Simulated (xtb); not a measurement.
## Geometry relaxation of Si₂H₂OF₃ (part 1 of 3)

The run: geometry relaxation of Si₂H₂OF₃, multiplicity 2, SMILES F[Si](F)(F)O[SiH2]. Method and program: GFN2-xTB (xtb 6.7.1 later snapshot).

The geometry comes from this level: GFN2-xTB.

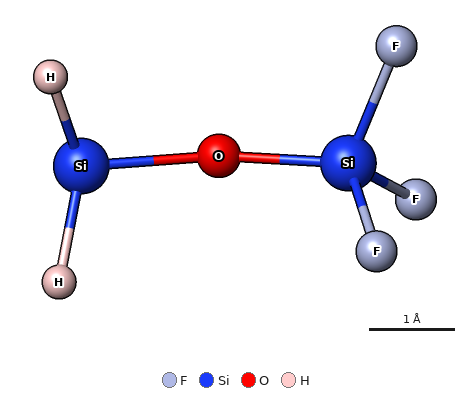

*The input geometry (ball-and-stick view, seen at a tilt).*

The input (coord):
```
$coord
      4.042294255926     -1.528561667687      1.012742024709  f
      1.203774438648     -2.023707706862      0.247629711371  si
     -0.198005503338     -2.959386700209      2.712645160117  f
      1.162786279005     -4.275788815884     -1.702284190324  f
     -0.044049515965      0.396370054640     -0.938683657885  o
     -1.705364443907      3.019120943008     -1.191188862658  si
     -4.218945854056      2.427164234469     -0.253828013060  h
     -0.242470759051      4.944789658525      0.112967827730  h
$end
```

Run as:
```bash
xtb --opt vtight --gfn 2 -u 1 -- coord > out.txt
```

Output:
```
* xtb version 6.7.1
   ID    Z sym.   atoms
    1    9 f      1, 3, 4
    2   14 si     2, 6
    3    8 o      5
    4    1 h      7, 8

           -------------------------------------------------
          |                Calculation Setup                |
           -------------------------------------------------

          program call               : xtb --opt vtight --gfn 2 -u 1 -- coord
          coordinate file            : coord
          omp threads                :                     1

           -------------------------------------------------
          |                 G F N 2 - x T B                 |
           -------------------------------------------------

      * Hamiltonian:
        H0-scaling (s, p, d)           1.850000    2.230000    2.230000
        zeta-weighting                 0.500000
      * Dispersion:
        s8                             2.700000
        a1                             0.520000
        a2                             5.000000
        s9                             5.000000
      * Repulsion:
        kExp                           1.500000    1.000000
        rExp                           1.000000
      * Coulomb:
        alpha                          2.000000
        third order                    shell-resolved
        anisotropic                    true
        a3                             3.000000
        a5                             4.000000
        cn-shift                       1.200000
        cn-exp                         4.000000
        max-rad                        5.000000

          ...................................................
          :                      SETUP                      :
          :.................................................:
          :  # basis functions                  38          :
          :  # atomic orbitals                  36          :
          :  # shells                           16          :
          :  # electrons                        37          :
          :  max. iterations                   250          :
          :  Hamiltonian                  GFN2-xTB          :
          :  restarted?                      false          :
          :  GBSA solvation                  false          :
          :  PC potential                    false          :
          :  electronic temp.          300.0000000     K    :
          :  accuracy                    1.0000000          :
          :  -> integral cutoff          0.2500000E+02      :
          :  -> integral neglect         0.1000000E-07      :
          :  -> SCF convergence          0.1000000E-05 Eh   :
          :  -> wf. convergence          0.1000000E-03 e    :
          :  Broyden damping             0.4000000          :
          :  net charge                          0          :
          :  unpaired electrons                  1          :
          ...................................................

 iter      E             dE          RMSdq      gap      omega  full diag
   1    -23.0105566 -0.230106E+02  0.821E+00    2.60       0.0  T
   2    -23.0665166 -0.559600E-01  0.511E+00    2.63       1.0  T
   3    -23.0682530 -0.173647E-02  0.154E+00    2.77       1.0  T
   4    -23.0719478 -0.369474E-02  0.128E+00    2.78       1.0  T
   5    -23.0736636 -0.171583E-02  0.498E-01    2.80       1.0  T
   6    -23.0734586  0.204985E-03  0.295E-01    2.81       1.0  T
   7    -23.0737233 -0.264706E-03  0.854E-02    2.81       1.0  T
   8    -23.0737356 -0.122981E-04  0.542E-02    2.81       1.0  T
   9    -23.0737508 -0.151454E-04  0.890E-03    2.81       4.0  T
  10    -23.0737509 -0.920594E-07  0.321E-03    2.81      11.0  T
  11    -23.0737509 -0.187620E-07  0.210E-03    2.81      16.8  T
  12    -23.0737509 -0.232170E-07  0.143E-04    2.81     246.9  T
  13    -23.0737509 -0.752465E-11  0.573E-05    2.81     617.5  T

   *** convergence criteria satisfied after 13 iterations ***

         #    Occupation            Energy/Eh            Energy/eV
      -------------------------------------------------------------
         1        2.0000           -0.9364599             -25.4824
       ...           ...                  ...                  ...
        13        2.0000           -0.5244024             -14.2697
        14        2.0000           -0.5233057             -14.2399
        15        2.0000           -0.5215494             -14.1921
        16        2.0000           -0.5144830             -13.9998
        17        2.0000           -0.5081811             -13.8283
        18        2.0000           -0.4451729             -12.1138
        19        1.0000           -0.3097180              -8.4279 (HOMO)
        20                         -0.2064832              -5.6187 (LUMO)
        21                         -0.1860593              -5.0629
        22                         -0.1568466              -4.2680
        23                         -0.1266727              -3.4469
        24                         -0.1257284              -3.4212
       ...                                ...                  ...
        36                          1.0126932              27.5568
      -------------------------------------------------------------
                  HL-Gap            0.1032348 Eh            2.8092 eV
             Fermi-level           -0.3177730 Eh           -8.6470 eV

 SCC (total)                   0 d,  0 h,  0 min,  0.007 sec
 SCC setup                      ...        0 min,  0.000 sec (  1.054%)
 Dispersion                     ...        0 min,  0.000 sec (  0.459%)
 classical contributions        ...        0 min,  0.000 sec (  0.102%)
 integral evaluation            ...        0 min,  0.001 sec ( 13.842%)
 iterations                     ...        0 min,  0.004 sec ( 59.836%)
 molecular gradient             ...        0 min,  0.002 sec ( 22.992%)
 printout                       ...        0 min,  0.000 sec (  1.464%)

         :::::::::::::::::::::::::::::::::::::::::::::::::::::
         ::                     SUMMARY                     ::
         :::::::::::::::::::::::::::::::::::::::::::::::::::::
         :: total energy             -22.975878234531 Eh    ::
         :: gradient norm              0.000708543099 Eh/a0 ::
         :: HOMO-LUMO gap              2.809161525495 eV    ::
         ::.................................................::
         :: SCC energy               -23.073747486394 Eh    ::
         :: -> isotropic ES            0.079255740775 Eh    ::
         :: -> anisotropic ES         -0.008388335144 Eh    ::
         :: -> anisotropic XC         -0.005383058550 Eh    ::
         :: -> dispersion             -0.005549212425 Eh    ::
         :: repulsion energy           0.097869251863 Eh    ::
         :: add. restraining           0.000000000000 Eh    ::
         :: total charge              -0.000000000000 e     ::
         :::::::::::::::::::::::::::::::::::::::::::::::::::::

      -----------------------------------------------------------
     |                   =====================                   |
     |                        A N C O P T                        |
     |                   =====================                   |
     |               Approximate Normal Coordinate               |
     |                Rational Function Optimizer                |
      -----------------------------------------------------------

          ...................................................
          :                      SETUP                      :
          :.................................................:
          :   optimization level         verytight          :
          :   max. optcycles                   200          :
          :   ANC micro-cycles                  20          :
          :   degrees of freedom                18          :
          :.................................................:
          :   RF solver                   davidson          :
          :   write xtbopt.log                true          :
          :   linear?                        false          :
          :   energy convergence         0.1000000E-06 Eh   :
          :   grad. convergence          0.2000000E-03 Eh/α :
          :   maximum RF displ.          1.0000000          :
          :   Hlow (freq-cutoff)         0.1000000E-01      :
          :   Hmax (freq-cutoff)         5.0000000          :
          :   S6 in model hess.         20.0000000          :
          ...................................................

generating ANC from exact Hessian ...
Using Lindh-Hessian (1995)
 Shifting diagonal of input Hessian by    1.0303464126447569E-002
 Lowest  eigenvalues of input Hessian
    0.010000    0.000000    0.000000    0.000000    0.000000    0.000000
    0.000000    0.010546    0.024401    0.039291    0.054826    0.087734
    0.212998    0.215591    0.224431    0.272917    0.368483    0.436167
 Highest eigenvalues
    0.665784    0.695108    1.383752    2.176908    2.225512    2.612394

........................................................................
.............................. CYCLE    1 ..............................
........................................................................

 iter      E             dE          RMSdq      gap      omega  full diag
   1    -23.0737509 -0.230738E+02  0.893E-05    2.81       0.0  T
   2    -23.0737509 -0.359925E-10  0.288E-05    2.81    1227.7  T
   3    -23.0737509 -0.822453E-11  0.184E-05    2.81    1921.9  T
     SCC iter.                  ...        0 min,  0.001 sec
     gradient                   ...        0 min,  0.002 sec
 * total energy  :   -22.9758782 Eh     change       -0.7247536E-12 Eh
   gradient norm :     0.0007085 Eh/α   predicted     0.0000000E+00 (-100.00%)
   displ. norm   :     0.0119302 α      lambda       -0.1509880E-05
   maximum displ.:     0.0101158 α      in ANC's #2, #1, #5, ...

........................................................................
.............................. CYCLE    2 ..............................
........................................................................

 iter      E             dE          RMSdq      gap      omega  full diag
   1    -23.0735781 -0.230736E+02  0.115E-02    2.81       0.0  T
   2    -23.0735781 -0.142122E-07  0.759E-03    2.81       4.7  T
   3    -23.0735781 -0.242514E-08  0.193E-03    2.81      18.3  T
   4    -23.0735781 -0.344780E-09  0.555E-04    2.81      63.7  T
   5    -23.0735781  0.736122E-11  0.208E-04    2.81     169.7  T
     SCC iter.                  ...        0 min,  0.001 sec
     gradient                   ...        0 min,  0.001 sec
 * total energy  :   -22.9758801 Eh     change       -0.1870594E-05 Eh
   gradient norm :     0.0003768 Eh/α   predicted    -0.7552459E-06 ( -59.63%)
   displ. norm   :     0.0300712 α      lambda       -0.2567450E-05
   maximum displ.:     0.0245664 α      in ANC's #2, #1, #5, ...

........................................................................
.............................. CYCLE    3 ..............................
........................................................................

 iter      E             dE          RMSdq      gap      omega  full diag
   1    -23.0733862 -0.230734E+02  0.265E-02    2.81       0.0  T
   2    -23.0733862 -0.525761E-07  0.176E-02    2.81       2.0  T
   3    -23.0733862 -0.114428E-07  0.354E-03    2.81      10.0  T
   4    -23.0733862 -0.188111E-08  0.106E-03    2.81      33.4  T
   5    -23.0733862  0.205894E-09  0.422E-04    2.81      83.9  T
   6    -23.0733862 -0.698051E-09  0.165E-04    2.81     214.3  T
     SCC iter.                  ...        0 min,  0.002 sec
     gradient                   ...        0 min,  0.001 sec
 * total energy  :   -22.9758831 Eh     change       -0.2979888E-05 Eh
   gradient norm :     0.0004525 Eh/α   predicted    -0.1284390E-05 ( -56.90%)
   displ. norm   :     0.0351702 α      lambda       -0.2101333E-05
   maximum displ.:     0.0279973 α      in ANC's #2, #1, #3, ...

........................................................................
.............................. CYCLE    4 ..............................
........................................................................

 iter      E             dE          RMSdq      gap      omega  full diag
   1    -23.0733217 -0.230733E+02  0.329E-02    2.81       0.0  T
   2    -23.0733217 -0.477378E-07  0.222E-02    2.81       1.6  T
   3    -23.0733217 -0.169903E-07  0.324E-03    2.81      10.9  T
   4    -23.0733217 -0.224166E-08  0.111E-03    2.81      31.8  T
   5    -23.0733217 -0.143856E-09  0.500E-04    2.81      70.8  T
   6    -23.0733217 -0.774872E-09  0.889E-05    2.81     397.8  T
     SCC iter.                  ...        0 min,  0.002 sec
     gradient                   ...        0 min,  0.002 sec
 * total energy  :   -22.9758857 Eh     change       -0.2566728E-05 Eh
   gradient norm :     0.0006612 Eh/α   predicted    -0.1050598E-05 ( -59.07%)
   displ. norm   :     0.0399022 α      lambda       -0.2140963E-05
   maximum displ.:     0.0307332 α      in ANC's #2, #1, #3, ...
```

Timing: the xtb run behind this (8 atoms in its input) took 0.08 s of wall time on one thread of Arm Neoverse V1. The host was shared with other jobs.
